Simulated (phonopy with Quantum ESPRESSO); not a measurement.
# Vibrational modes of MoS₂

Two layers of MoS₂, with a = 3.144 Å in the plane. Drawn are two of the zone-centre modes. The arrows give direction and relative size of each atom's displacement. Modes computed with PBEsol in Quantum ESPRESSO and phonopy from the forces in 1 × 1 × 1 supercells with displaced atoms.

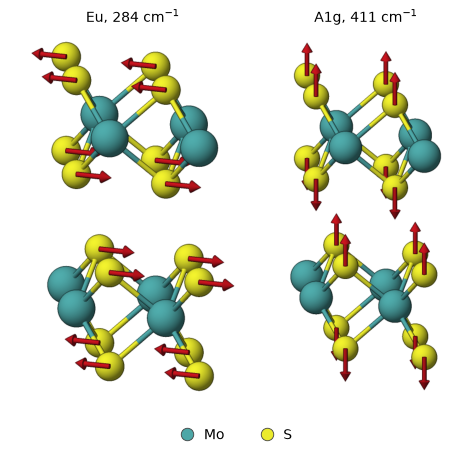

The Eu mode at 284 cm⁻¹ is twofold, so the motion can also point elsewhere; in it the Mo atoms stay at rest and the S atoms move. The A1g mode at 411 cm⁻¹: S has 100 % of the kinetic energy.

Run time: 7.3 min on 4 threads of Arm Neoverse V2, shared host (Quantum ESPRESSO, forces on displaced supercells, PBEsol+D2, MoS2, 6 atoms, k-mesh 9×9×1, supercell 1×1×1).

[This study's Quantum ESPRESSO runs used version 7.5.]
